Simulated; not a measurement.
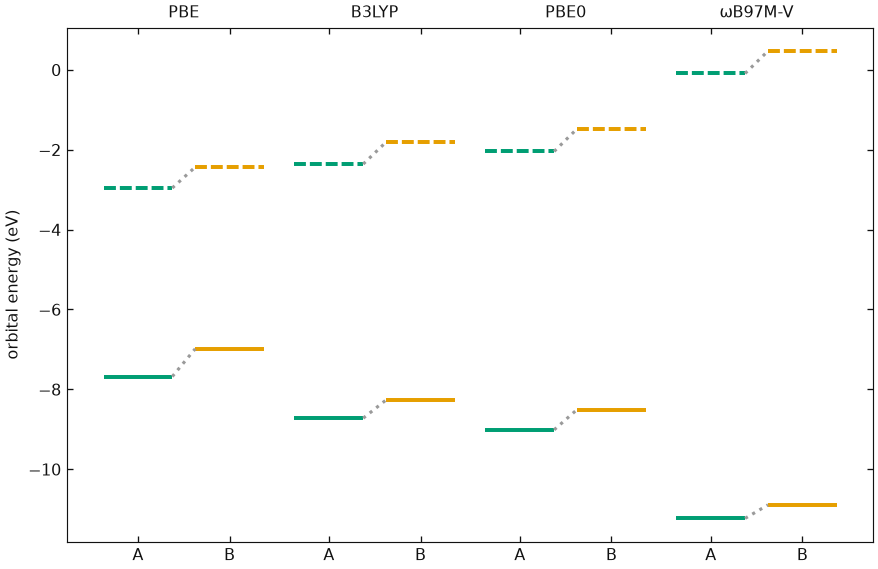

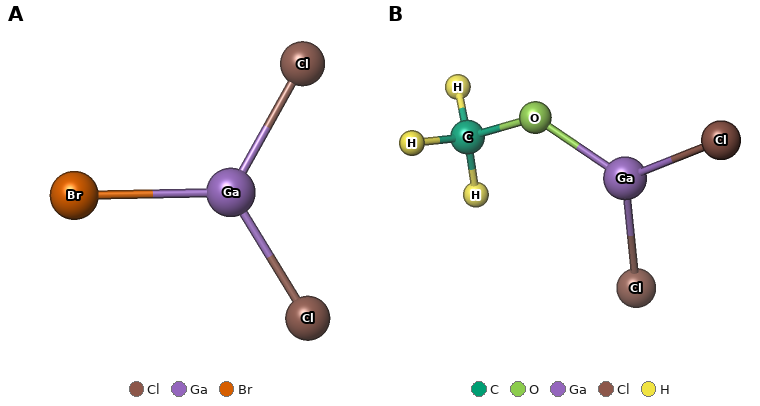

One change: A, GaBrCl₂ (SMILES [Cl][Ga]([Cl])[Br]), becomes B, CH₃Cl₂GaO (SMILES C[O][Ga]([Cl])[Cl]). Br on Ga is replaced by CH₃O (bound through O). HOMO (solid) and LUMO (dashed) computed in def2-TZVPP at PBE0-D4/def2-TZVP geometries, both minima by their frequencies, gas phase. Empty levels above zero depend strongly on the basis.

What does the change do to HOMO and LUMO?

PBE: the HOMO rises by 0.69 eV, the LUMO rises by 0.52 eV, and the separation goes from 4.72 to 4.55 eV. B3LYP: the HOMO rises by 0.46 eV, the LUMO rises by 0.55 eV, and the separation goes from 6.36 to 6.46 eV. PBE0: the HOMO rises by 0.51 eV, the LUMO rises by 0.57 eV, and the separation goes from 6.97 to 7.03 eV. ωB97M-V: the HOMO rises by 0.34 eV, the LUMO rises by 0.56 eV, and the separation goes from 11.14 to 11.36 eV.

Do the functionals agree on the effect?

They agree on the direction for both levels; the HOMO shift lies between 0.34 and 0.69 eV and the LUMO shift between 0.52 and 0.57 eV, while the separations themselves differ by up to 6.8 eV between functionals.

Note: one conformer of each flexible molecule.
